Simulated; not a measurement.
# NH (imidogen) at UCAM-B3LYP/3-21G

What is the electronic atomisation energy of NH (imidogen) at UCAM-B3LYP/3-21G? 

Program for the calculation: unnamed code.

56 further runs of the same task are left out: 56 set aside as unsound or not needed.

## (1) Starting point

The species is NH (2 atoms), meant as a triplet with charge 0. As SMILES, `[NH]`. Geometry: the measured bond length.

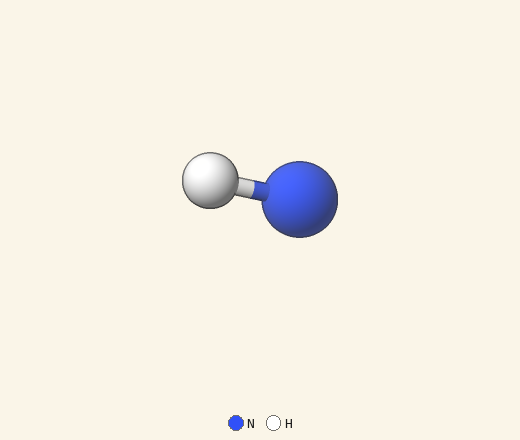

Viewed from a chosen angle; nitrogen blue, hydrogen white.

## (2) A single-point energy at UCAM-B3LYP/3-21G

in.yaml

```yaml
crystal:
  periodic: [false, false, false]
  atoms:
    - {symbol: N, position_ang: [0.000000, 0.000000, 0.000000]}
    - {symbol: H, position_ang: [0.000000, 0.000000, 1.036210]}
basis:
  gaussian: {orbitals: 3-21G.json}
magnetization: {spin_polarized: true, initial_magnetization: 2}
accuracy: high
hamiltonian: {xc: {name: CAM-B3LYP}}
```

The basis set 3-21G is read from a file made from the Basis Set Exchange's data (not shown).

Command:

```
$ dft run in.yaml --threads 1 --pin off --max-ram 2610MiB --events-out events.jsonl --progress --plain --runs-dir runs
```

Standard output:

```text
Warning: RAYON_NUM_THREADS=1 ignored (pool sized by the plan → 1); use --threads N
Functional definition: CAM-B3LYP
  name "CAM-B3LYP"
  parameter alpha = 0.19
  parameter beta = 0.46
  parameter omega = 0.33/bohr
  parameter ac = 0.81
  exchange = (1 - alpha - beta)*b88_x + beta*b88_x_sr(omega) + alpha*exact_x + beta*exact_x_lr(omega)
  correlation = (1 - ac)*vwn5_c + ac*lyp_c
210 factors; integrals over basis functions are off by at most 6.8e-9 eV
82 factors; integrals over basis functions are off by at most 2.3e-9 eV
mean field evaluation 1: about -1493.2067 eV, gradient 8.8e0 eV
mean field evaluation 2: about -1493.4540 eV, gradient 4.9e0 eV
mean field evaluation 4: about -1493.5475 eV, gradient 3.3e-1 eV
mean field evaluation 8: about -1493.5445 eV, gradient 4.5e-3 eV
mean field evaluation 16: about -1493.5445 eV, gradient 1.3e-8 eV
mean field -1493.54450566 eV, -54.8867482222 hartree, gradient 1.4e-8 eV, S^2 2.003718; 0 other end points of the search recorded, 0 dependent functions left out
reference -1493.54451281 eV, -54.8867484848 hartree; 5, 3 occupied and 6, 8 virtual orbitals, 210 factors
Total energy: -1493.54451281 eV, -54.8867484848 hartree
```

It took 0.54 s on 1 thread of Arm Neoverse V1, shared host.

## (3) The H atom, same level

in.yaml

```yaml
crystal:
  periodic: [false, false, false]
  atoms:
    - {symbol: H, position_ang: [0.000000, 0.000000, 0.000000]}
basis:
  gaussian: {orbitals: 3-21G.json}
magnetization: {spin_polarized: true, initial_magnetization: 1}
hamiltonian: {xc: {name: CAM-B3LYP}}
accuracy: high
```

The basis set 3-21G is read from a file made from the Basis Set Exchange's data (not shown).

Run the same way, it converges to -0.49377 Eh (log not shown).

## (4) The N atom

run.yaml

```yaml
crystal:
  periodic: [false, false, false]
  atoms:
    - {symbol: N, position_ang: [0.000000, 0.000000, 0.000000]}
basis:
  gaussian: {orbitals: 3-21G.json}
magnetization: {spin_polarized: true, initial_magnetization: 3}
hamiltonian: {xc: {name: CAM-B3LYP}}
accuracy: high
```

The basis set 3-21G is read from a file made from the Basis Set Exchange's data (not shown).

Command:

```
$ dft run run.yaml --threads 1 --pin off --max-ram 2610MiB --events-out events.jsonl --progress --plain --runs-dir runs
```

Standard output:

```text
Warning: RAYON_NUM_THREADS=1 ignored (pool sized by the plan → 1); use --threads N
[... 8 set-up lines as earlier in the session ...]
42 factors; integrals over basis functions are off by at most 1.8e-9 eV
29 factors; integrals over basis functions are off by at most 1.1e-9 eV
mean field evaluation 1: about -1476.8277 eV, gradient 3.3e0 eV
mean field evaluation 2: about -1476.8583 eV, gradient 8.8e-1 eV
mean field evaluation 4: about -1476.8606 eV, gradient 1.2e-1 eV
mean field evaluation 8: about -1476.8607 eV, gradient 2.7e-6 eV
mean field -1476.86066084 eV, -54.2736282336 hartree, gradient 2.8e-8 eV, S^2 3.750724; 0 other end points of the search recorded, 0 dependent functions left out
reference -1476.86066548 eV, -54.2736284045 hartree; 5, 2 occupied and 4, 7 virtual orbitals, 42 factors
Total energy: -1476.86066548 eV, -54.2736284045 hartree
```

It took 0.32 s on 1 thread of Arm Neoverse V1, shared host.

## (5) Results

Level: UCAM-B3LYP/3-21G.

| quantity | value |
| --- | --- |
| molecule: total energy | -54.88675 Eh |
| molecule: ⟨S²⟩ | 2.004 |
| H atom: total energy | -0.49377 Eh |
| H atom: ⟨S²⟩ | 0.750 |
| N atom: total energy | -54.27363 Eh |
| N atom: ⟨S²⟩ | 3.751 |
| electronic atomisation energy | 3.248 eV |

What this shows: Taking the molecule apart into free atoms costs 3.25 eV (75 kcal/mol), before zero-point energy and without spin-orbit coupling. The basis has no polarisation functions, which makes bonds too weak.
